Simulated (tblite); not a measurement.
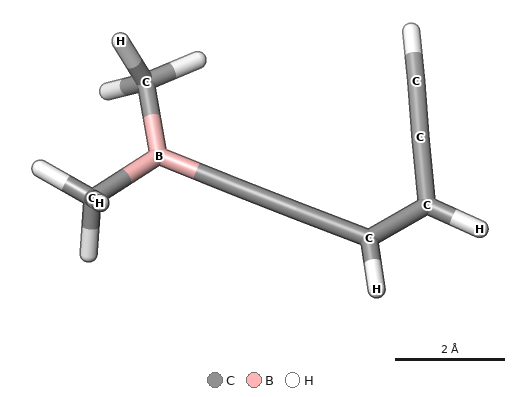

Starting structure of C$_{8}$H$_{9}$B. The picture is a stick view, seen at a tilt.

Method: tblite 0.8.0, GFN2-xTB geometry optimisation, gas phase.

```xyz
18

C     2.9635    1.8970   -0.9200
C     3.1231    0.7967   -0.4856
C     3.3424   -0.5373    0.0581
C     2.3224   -1.3174    0.4176
C     0.9417   -0.9211    0.3349
C    -0.2139   -0.5756    0.2400
B    -1.6729   -0.1249    0.1274
C    -2.8271   -1.1093    0.5934
C    -2.0189    1.3112   -0.4389
H     2.7979    2.8709   -1.3037
H     4.3458   -0.8966    0.1512
H     2.5377   -2.3134    0.8190
H    -3.8289   -0.6340    0.4519
H    -2.7822   -2.0462   -0.0146
H    -2.7088   -1.3539    1.6650
H    -2.6597    1.2107   -1.3329
H    -2.5750    1.8956    0.3327
H    -1.0957    1.8540   -0.7072
```

Question: Predict the outcome.

Answer: The energy falls by 4.34 kcal/mol in 27 geometry steps. The largest move after the best rigid fit is that of H12, 0.063 Å. Largest moves by element: H 0.063 Å, C 0.054 Å, B 0.017 Å. Some distances before and after: C2–C3 1.457 → 1.404 Å, C4–C5 1.439 → 1.402 Å, C8–H13 1.118 → 1.087 Å, C6–B7 1.531 → 1.503 Å. Bond angles that change, for instance: H14–C8–H15 109.7° → 105.7°, B7–C9–H18 110.5° → 113.8°, C2–C3–H11 118.8° → 116.1°.

Final geometry:

```xyz
18

C     2.9667    1.8882   -0.9156
C     3.1115    0.7807   -0.4710
C     3.2962   -0.5119    0.0463
C     2.2785   -1.3085    0.4204
C     0.9340   -0.9204    0.3289
C    -0.2295   -0.5819    0.2482
B    -1.6584   -0.1312    0.1340
C    -2.8158   -1.1068    0.5893
C    -1.9821    1.3062   -0.4362
H     2.8367    2.8542   -1.3029
H     4.3219   -0.8483    0.1321
H     2.4771   -2.2982    0.8136
H    -3.8122   -0.6891    0.4676
H    -2.7742   -2.0412    0.0300
H    -2.6950   -1.3847    1.6361
H    -2.6250    1.2333   -1.3131
H    -2.5392    1.8896    0.2965
H    -1.1000    1.8767   -0.7159
```

The end point in the same view:

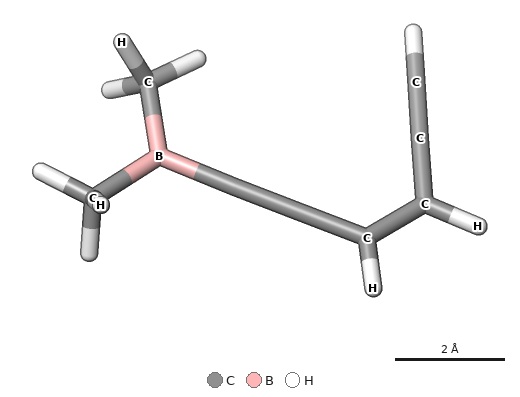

The GFN2-xTB geometry optimisation behind this (18 atoms in its input) took 0.15 s on one thread of Arm Neoverse V2, with a peak memory of 0.18 GiB. The host was shared with other jobs.
